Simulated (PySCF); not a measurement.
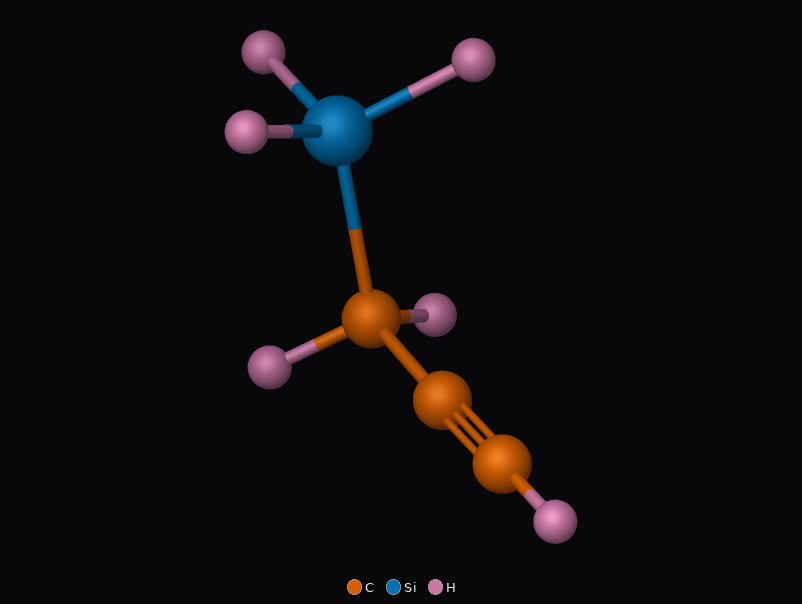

Ball-and-stick drawing of a structure. Double and triple bonds are drawn as two and three sticks.

Computed geometry: PBE0-D3(BJ)/def2-SVP optimisation. No frequency run is at hand to confirm it as a minimum.

> Count the atoms of each element.

C3H6Si, 10 atoms: 3 carbon, 6 hydrogen and 1 silicon.

> How many bonds of each kind are drawn?

3 C–H, 3 Si–H, 2 C–C, 1 C–Si.

> Name some functional groups or characteristic bonds that it holds.

Among them: alkyne, Si–H bond.

> Give a SMILES string for it.

C#CC[SiH3]

Time and hardware: the PBE0-D3(BJ)/def2-SVP geometry optimisation behind this took 12 s (wall time) on one thread of Intel Xeon 6975P-C. Shared host.
